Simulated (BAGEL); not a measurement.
**C2H7Ga (SMILES [CH3][GaH][CH3]): a chain of runs**

Wanted: a single-point energy (HF/def2-SVP), then a single-point energy (NEVPT2(2,2)/def2-SVP), then a single-point energy (CASPT2(2,2)/def2-SVP) of C2H7Ga. 

Program for the calculation: BAGEL 1.2.2.

### 1 The structure to begin with

C2H7Ga has 10 atoms, charge 0, and is taken as a singlet. SMILES: `[CH3][GaH][CH3]`. The C1–H4 distance was set to 1.479 Å, away from the relaxed value.

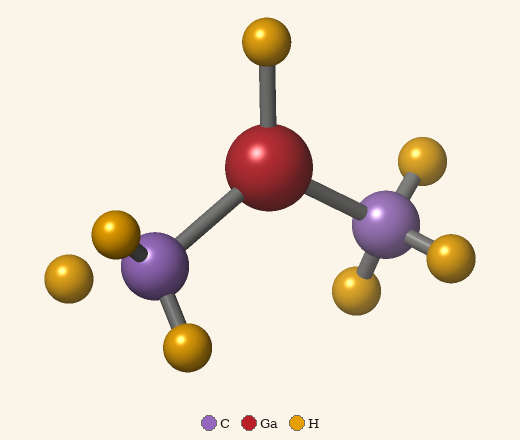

Viewed from a chosen angle; carbon purple, gallium red, hydrogen amber.

### 2 A single-point energy at HF/def2-SVP (density fitting with svp-jkfit) (run 1)

The input, input.json:

```json
{ "bagel" : [

{
  "title" : "molecule",
  "basis" : "svp",
  "df_basis" : "svp-jkfit",
  "angstrom" : false,
  "geometry" : [
    { "atom" : "C", "xyz" : [    -1.69843860,     2.50924071,    -0.79184060 ] },
    { "atom" : "Ga", "xyz" : [     1.53752842,     0.85251782,     0.02168650 ] },
    { "atom" : "C", "xyz" : [     1.59894452,    -2.14761138,     2.22926456 ] },
    { "atom" : "H", "xyz" : [    -2.89827296,     1.16066979,    -2.92567399 ] },
    { "atom" : "H", "xyz" : [    -1.45655365,     4.47644560,    -1.35819152 ] },
    { "atom" : "H", "xyz" : [    -3.01425490,     2.41928975,     0.79628524 ] },
    { "atom" : "H", "xyz" : [     4.08544615,     1.93041760,    -1.09570856 ] },
    { "atom" : "H", "xyz" : [     1.61066082,    -1.52872607,     4.20478425 ] },
    { "atom" : "H", "xyz" : [     3.27664337,    -3.30865911,     1.93371139 ] },
    { "atom" : "H", "xyz" : [    -0.08499043,    -3.31319445,     1.97075002 ] }
  ]
},

{
  "title" : "hf"
},

{
  "title" : "print",
  "file" : "orbitals.molden",
  "orbitals" : true
}

]}
```

Command:

```sh
$ BAGEL_NUM_THREADS=1 BAGEL input.json > input.out
```

What it wrote:

```text
* using 1 threads per process

  ===============================================================
  ===============================================================

  *** Geometry ***

  { "atom" : "C", "xyz" : [     -1.698439,      2.509241,     -0.791841 ] },
  { "atom" : "Ga", "xyz" : [      1.537528,      0.852518,      0.021687 ] },
  { "atom" : "C", "xyz" : [      1.598945,     -2.147611,      2.229265 ] },
  { "atom" : "H", "xyz" : [     -2.898273,      1.160670,     -2.925674 ] },
  { "atom" : "H", "xyz" : [     -1.456554,      4.476446,     -1.358192 ] },
  { "atom" : "H", "xyz" : [     -3.014255,      2.419290,      0.796285 ] },
  { "atom" : "H", "xyz" : [      4.085446,      1.930418,     -1.095709 ] },
  { "atom" : "H", "xyz" : [      1.610661,     -1.528726,      4.204784 ] },
  { "atom" : "H", "xyz" : [      3.276643,     -3.308659,      1.933711 ] },
  { "atom" : "H", "xyz" : [     -0.084990,     -3.313194,      1.970750 ] },

  Number of auxiliary basis functions:      542

  Since a DF basis is specified, we compute 2- and 3-index integrals:
    o Being stored without compression. Storage requirement is 0.039 GB

  Number of basis functions:       95
  Number of electrons      :       50

    * METHOD: MOLECULE                             0.71

  *** RHF ***

  === Nuclear Repulsion ===
   180.7844703916

      * DIIS with orbital gradients will be used.

  === RHF iteration (svp) ===
      0      -2002.54273692          0.01478549           0.18
      1      -2002.66492991          0.00719666           0.17
      2      -2002.69356682          0.00121099           0.17
      3      -2002.69499698          0.00040151           0.16
      4      -2002.69508642          0.00007812           0.16
      5      -2002.69509431          0.00002359           0.17
      6      -2002.69509490          0.00000925           0.17
      7      -2002.69509499          0.00000250           0.16
      8      -2002.69509500          0.00000085           0.17
      9      -2002.69509500          0.00000029           0.17
     10      -2002.69509500          0.00000012           0.17
     11      -2002.69509500          0.00000005           0.17
     12      -2002.69509500          0.00000002           0.16
     13      -2002.69509500          0.00000001           0.16
    * SCF iteration converged.

    * Permanent dipole moment:
           (    0.101290,     0.006036,    -0.228080) a.u.

    * METHOD: HF                                   2.88

    * METHOD: PRINT                                0.04

  ===============================================================
```

It took 3.9 s on 1 thread of Intel Xeon Platinum 8259CL at 2.50GHz (Skylake/Cascade Lake), shared host; peak memory 0.16 GiB.

### 3 A single-point energy at NEVPT2(2,2)/def2-SVP (density fitting with svp-jkfit) (run 2)

The input, calc.json:

```json
{ "bagel": [

{
  "title": "molecule",
  "basis": "svp",
  "df_basis": "svp-jkfit",
  "geometry": [
    { "atom": "C", "xyz": [    -1.69843860,     2.50924071,    -0.79184060 ] },
    { "atom": "Ga", "xyz": [     1.53752842,     0.85251782,     0.02168650 ] },
    { "atom": "C", "xyz": [     1.59894452,    -2.14761138,     2.22926456 ] },
    { "atom": "H", "xyz": [    -2.89827296,     1.16066979,    -2.92567399 ] },
    { "atom": "H", "xyz": [    -1.45655365,     4.47644560,    -1.35819152 ] },
    { "atom": "H", "xyz": [    -3.01425490,     2.41928975,     0.79628524 ] },
    { "atom": "H", "xyz": [     4.08544615,     1.93041760,    -1.09570856 ] },
    { "atom": "H", "xyz": [     1.61066082,    -1.52872607,     4.20478425 ] },
    { "atom": "H", "xyz": [     3.27664337,    -3.30865911,     1.93371139 ] },
    { "atom": "H", "xyz": [    -0.08499043,    -3.31319445,     1.97075002 ] }
  ]
},

{ "title": "hf" },

{ "title": "casscf", "nstate": 1, "nact": 2, "nclosed": 24, "nspin": 0, "active": [23, 29], "maxiter": 200, "natocc": "true" },

{
  "title": "nevpt2",
  "nstate": 1,
  "nact": 2,
  "nclosed": 24,
  "nspin": 0,
  "active": [23, 29],
  "maxiter": 200,
  "natocc": "true",
  "ncore": 11
},

{ "title": "print", "file": "orbitals.molden", "orbitals": "true" }

]}
```

Command:

```sh
$ BAGEL_NUM_THREADS=1 BAGEL calc.json > calc.out
```

What it wrote:

```text
* using 1 threads per process

  ===============================================================
  ===============================================================

  *** Geometry ***

  { "atom" : "C", "xyz" : [     -1.698439,      2.509241,     -0.791841 ] },
  { "atom" : "Ga", "xyz" : [      1.537528,      0.852518,      0.021687 ] },
  { "atom" : "C", "xyz" : [      1.598945,     -2.147611,      2.229265 ] },
  { "atom" : "H", "xyz" : [     -2.898273,      1.160670,     -2.925674 ] },
  { "atom" : "H", "xyz" : [     -1.456554,      4.476446,     -1.358192 ] },
  { "atom" : "H", "xyz" : [     -3.014255,      2.419290,      0.796285 ] },
  { "atom" : "H", "xyz" : [      4.085446,      1.930418,     -1.095709 ] },
  { "atom" : "H", "xyz" : [      1.610661,     -1.528726,      4.204784 ] },
  { "atom" : "H", "xyz" : [      3.276643,     -3.308659,      1.933711 ] },
  { "atom" : "H", "xyz" : [     -0.084990,     -3.313194,      1.970750 ] },

  Number of auxiliary basis functions:      542

  Since a DF basis is specified, we compute 2- and 3-index integrals:
    o Being stored without compression. Storage requirement is 0.039 GB

  Number of basis functions:       95
  Number of electrons      :       50

    * METHOD: MOLECULE                             0.72

  *** RHF ***

  === Nuclear Repulsion ===
   180.7844703916

      * DIIS with orbital gradients will be used.

  === RHF iteration (svp) ===
      0      -2002.54273692          0.01478549           0.18
      1      -2002.66492991          0.00719666           0.17
      2      -2002.69356682          0.00121099           0.17
      3      -2002.69499698          0.00040151           0.16
      4      -2002.69508642          0.00007812           0.16
      5      -2002.69509431          0.00002359           0.16
      6      -2002.69509490          0.00000925           0.16
      7      -2002.69509499          0.00000250           0.15
      8      -2002.69509500          0.00000085           0.16
      9      -2002.69509500          0.00000029           0.15
     10      -2002.69509500          0.00000012           0.15
     11      -2002.69509500          0.00000005           0.13
     12      -2002.69509500          0.00000002           0.16
     13      -2002.69509500          0.00000001           0.13
    * SCF iteration converged.

    * Permanent dipole moment:
           (    0.101290,     0.006036,    -0.228080) a.u.

    * METHOD: HF                                   2.76

  ---------------------------
      CASSCF calculation
  ---------------------------

    ==== Active orbitals : =====
         Orbital 23
         Orbital 29
    ============================

    * nstate   :      1
    * nclosed  :     24
    * nact     :      2
    * nvirt    :     69
  === CASSCF iteration (svp) ===

    * Using the second-order algorithm

      0  0     -2002.69699777     3.34e-04      0.05

      1  0     -2002.71822309     1.47e-03      0.90

      2  0     -2002.72137959     2.10e-04      1.03

      3  0     -2002.72144631     4.39e-05      1.03

      4  0     -2002.72144763     9.58e-06      0.97

      5  0     -2002.72144767     2.30e-06      1.14

      6  0     -2002.72144767     5.84e-07      1.04

      7  0     -2002.72144767     1.50e-07      1.01

      8  0     -2002.72144767     3.88e-08      0.98

      9  0     -2002.72144767     1.00e-08      1.01

     10  0     -2002.72144767     2.59e-09      0.77

    * Second-order optimization converged. *

     guess   0:   closed 1.                   open ..

  === FCI iteration ===

      0  0     -2002.69430858     8.03e-02      0.00
      1  0     -2002.72144747     1.80e-04      0.00
      2  0 *   -2002.72144767     9.23e-16      0.00

     * ci vector, state   0, <S^2> = 0.0000
       2.     0.9860352282
       .2    -0.1665368689

    * METHOD: CASSCF                              10.35

    * freezing 11 orbitals

  === DF-NEVPT2 calculation ===

    * 3-index integral transformation done
    * assembly done

      NEVPT2 correlation energy:   -0.4939821947      0.34

          (+0)     -0.4412391187
          (+0)'    -0.0154920587
          (+1)     -0.0051332041
          (+1)'    -0.0000000000
          (+2)     -0.0003468270
          (-1)     -0.0251208789
          (-1)'     0.0000000000
          (-2)     -0.0066501073

      NEVPT2 total energy:       -2003.2154298674

    * METHOD: NEVPT2                               0.64

    * METHOD: PRINT                                0.03

  ===============================================================
```

It took 15 s on 1 thread of Intel Xeon Platinum 8259CL at 2.50GHz (Skylake/Cascade Lake), shared host; peak memory 0.16 GiB.

### 4 A single-point energy at CASPT2(2,2)/def2-SVP (density fitting with svp-jkfit) (run 3)

The input, calc.json:

```json
{ "bagel": [

{
  "title": "molecule",
  "basis": "svp",
  "df_basis": "svp-jkfit",
  "angstrom": false,
  "geometry": [
    { "atom": "C", "xyz": [ -1.69843860,  2.50924071, -0.79184060 ] },
    { "atom": "Ga", "xyz": [  1.53752842,  0.85251782,  0.02168650 ] },
    { "atom": "C", "xyz": [  1.59894452, -2.14761138,  2.22926456 ] },
    { "atom": "H", "xyz": [ -2.89827296,  1.16066979, -2.92567399 ] },
    { "atom": "H", "xyz": [ -1.45655365,  4.47644560, -1.35819152 ] },
    { "atom": "H", "xyz": [ -3.01425490,  2.41928975,  0.79628524 ] },
    { "atom": "H", "xyz": [  4.08544615,  1.93041760, -1.09570856 ] },
    { "atom": "H", "xyz": [  1.61066082, -1.52872607,  4.20478425 ] },
    { "atom": "H", "xyz": [  3.27664337, -3.30865911,  1.93371139 ] },
    { "atom": "H", "xyz": [ -0.08499043, -3.31319445,  1.97075002 ] }
  ]
},
{
  "title": "hf"
},
{
  "title": "casscf",
  "nstate": 1,
  "nact": 2,
  "nclosed": 24,
  "active": [23, 29],
  "maxiter": 200,
  "natocc": true
},
{
  "title": "print",
  "file": "orbitals.molden",
  "orbitals": true
},
{
  "title": "smith",
  "method": "caspt2",
  "ms": true,
  "xms": true,
  "sssr": true,
  "shift": 0.2,
  "shift_imag": true,
  "ncore": 11
}

]}
```

Command:

```sh
$ BAGEL_NUM_THREADS=1 BAGEL calc.json > calc.out
```

What it wrote:

```text
* using 1 threads per process

  ===============================================================
  ===============================================================

  *** Geometry ***

  { "atom" : "C", "xyz" : [     -1.698439,      2.509241,     -0.791841 ] },
  { "atom" : "Ga", "xyz" : [      1.537528,      0.852518,      0.021687 ] },
  { "atom" : "C", "xyz" : [      1.598945,     -2.147611,      2.229265 ] },
  { "atom" : "H", "xyz" : [     -2.898273,      1.160670,     -2.925674 ] },
  { "atom" : "H", "xyz" : [     -1.456554,      4.476446,     -1.358192 ] },
  { "atom" : "H", "xyz" : [     -3.014255,      2.419290,      0.796285 ] },
  { "atom" : "H", "xyz" : [      4.085446,      1.930418,     -1.095709 ] },
  { "atom" : "H", "xyz" : [      1.610661,     -1.528726,      4.204784 ] },
  { "atom" : "H", "xyz" : [      3.276643,     -3.308659,      1.933711 ] },
  { "atom" : "H", "xyz" : [     -0.084990,     -3.313194,      1.970750 ] },

  Number of auxiliary basis functions:      542

  Since a DF basis is specified, we compute 2- and 3-index integrals:
    o Being stored without compression. Storage requirement is 0.039 GB

  Number of basis functions:       95
  Number of electrons      :       50

    * METHOD: MOLECULE                             0.73

  *** RHF ***

  === Nuclear Repulsion ===
   180.7844703916

      * DIIS with orbital gradients will be used.

  === RHF iteration (svp) ===
      0      -2002.54273692          0.01478549           0.17
      1      -2002.66492991          0.00719666           0.15
      2      -2002.69356682          0.00121099           0.17
      3      -2002.69499698          0.00040151           0.17
      4      -2002.69508642          0.00007812           0.16
      5      -2002.69509431          0.00002359           0.16
      6      -2002.69509490          0.00000925           0.17
      7      -2002.69509499          0.00000250           0.17
      8      -2002.69509500          0.00000085           0.17
      9      -2002.69509500          0.00000029           0.17
     10      -2002.69509500          0.00000012           0.16
     11      -2002.69509500          0.00000005           0.17
     12      -2002.69509500          0.00000002           0.17
     13      -2002.69509500          0.00000001           0.16
    * SCF iteration converged.

    * Permanent dipole moment:
           (    0.101290,     0.006036,    -0.228080) a.u.

    * METHOD: HF                                   2.86

  ---------------------------
      CASSCF calculation
  ---------------------------

    ==== Active orbitals : =====
         Orbital 23
         Orbital 29
    ============================

    * nstate   :      1
    * nclosed  :     24
    * nact     :      2
    * nvirt    :     69
  === CASSCF iteration (svp) ===

    * Using the second-order algorithm

      0  0     -2002.69699777     3.34e-04      0.05

      1  0     -2002.71822309     1.47e-03      0.95

      2  0     -2002.72137959     2.10e-04      1.07

      3  0     -2002.72144631     4.39e-05      1.09

      4  0     -2002.72144763     9.58e-06      1.05

      5  0     -2002.72144767     2.30e-06      0.94

      6  0     -2002.72144767     5.84e-07      0.82

      7  0     -2002.72144767     1.50e-07      0.78

      8  0     -2002.72144767     3.88e-08      0.78

      9  0     -2002.72144767     1.00e-08      0.69

     10  0     -2002.72144767     2.59e-09      0.66

    * Second-order optimization converged. *

     guess   0:   closed 1.                   open ..

  === FCI iteration ===

      0  0     -2002.69430858     8.03e-02      0.00
      1  0     -2002.72144747     1.80e-04      0.00
      2  0 *   -2002.72144767     9.23e-16      0.00

     * ci vector, state   0, <S^2> = 0.0000
       2.     0.9860352282
       .2    -0.1665368689

    * METHOD: CASSCF                               9.34

    * METHOD: PRINT                                0.05

  === SMITH program ===

    * freezing 11 orbitals

    * Approximate memory requirement for SMITH calulation per MPI process:
      o Storage requirement for T-amplitude, lambda, and residual is 0.03 GB
      o Storage requirement for MO integrals is 0.01 GB
    * Calculating and saving rdm4f

    * Zeroth order energy : state  0       -0.8826653191

    * CASPT2 iteration is performed using orthogonal basis

      -------------------------------------------  CASPT2 iteration  ---------------------------------------------------
       #      aibj      arbs      arbi      airj      risj      airs      arst      rist         Etot      error   time
      ------------------------------------------------------------------------------------------------------------------

       0  -0.43983  -0.00798  -0.02570  -0.00548  -0.00049  -0.01365  -0.00000  -0.00000   -0.4931412  0.0010630   0.33
       1  -0.43994  -0.00802  -0.02578  -0.00556  -0.00053  -0.01396  -0.00000  -0.00000   -0.4937999  0.0001889   0.29
       2  -0.43995  -0.00802  -0.02578  -0.00557  -0.00053  -0.01397  -0.00000  -0.00000   -0.4938237  0.0000381   0.30
       3  -0.43995  -0.00802  -0.02578  -0.00556  -0.00053  -0.01398  -0.00000  -0.00000   -0.4938245  0.0000079   0.31
       4  -0.43995  -0.00802  -0.02578  -0.00557  -0.00053  -0.01398   0.00000  -0.00000   -0.4938246  0.0000015   0.31
       5  -0.43995  -0.00802  -0.02578  -0.00557  -0.00053  -0.01398  -0.00000   0.00000   -0.4938246  0.0000003   0.32

      ------------------------------------------------------------------------------------------------------------------

    * CASPT2 energy : state  0    -2003.2176798657
        w/o shift correction      -2003.2152722620
        reference weight              0.8663027465

    * METHOD: SMITH                                2.65

  ===============================================================
```

Wall time 16 s (1 thread of Intel Xeon Platinum 8259CL at 2.50GHz (Skylake/Cascade Lake), shared host); peak memory 0.28 GiB.

### 5 Summary of results

| quantity | value |
| --- | --- |
| run 1, HF/def2-SVP: total energy | -2002.69510 Eh |
| run 1, HF/def2-SVP: dipole moment | 0.63 D |
| run 1, HF/def2-SVP: HOMO energy | -10.64 eV |
| run 1, HF/def2-SVP: LUMO energy | 1.80 eV |
| run 1, HF/def2-SVP: HOMO–LUMO gap | 12.44 eV |
| run 2, NEVPT2(2,2)/def2-SVP: total energy | -2003.21543 Eh |
| run 3, CASPT2(2,2)/def2-SVP: total energy | -2003.21768 Eh |
